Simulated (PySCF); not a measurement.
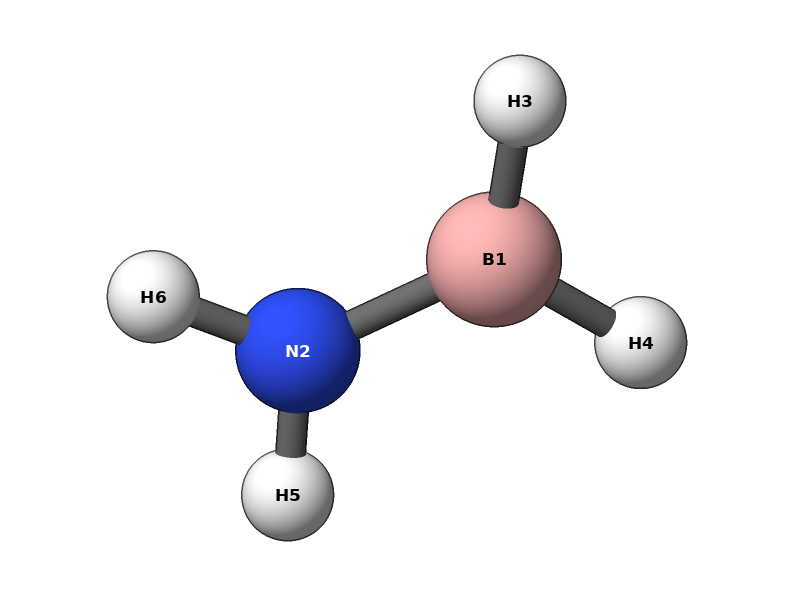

The questions are on isotropic NMR shieldings of the H atoms. Geometry: a frame of a GFN2-xTB molecular-dynamics simulation, not a minimum. Level of theory: GIAO PBE0/pcSseg-1 NMR shielding, non-relativistic, gas phase (PySCF 2.14.0).

Give the isotropic NMR shieldings of the H atoms atom by atom.

```tsv
atom	σ (ppm)
H3	26.80
H4	26.33
H5	27.87
H6	26.27
```

Time and hardware: the PBE0/pcSseg-1 NMR shielding run behind this (6 atoms in its input) took 3.5 s on one thread (processor not recorded).
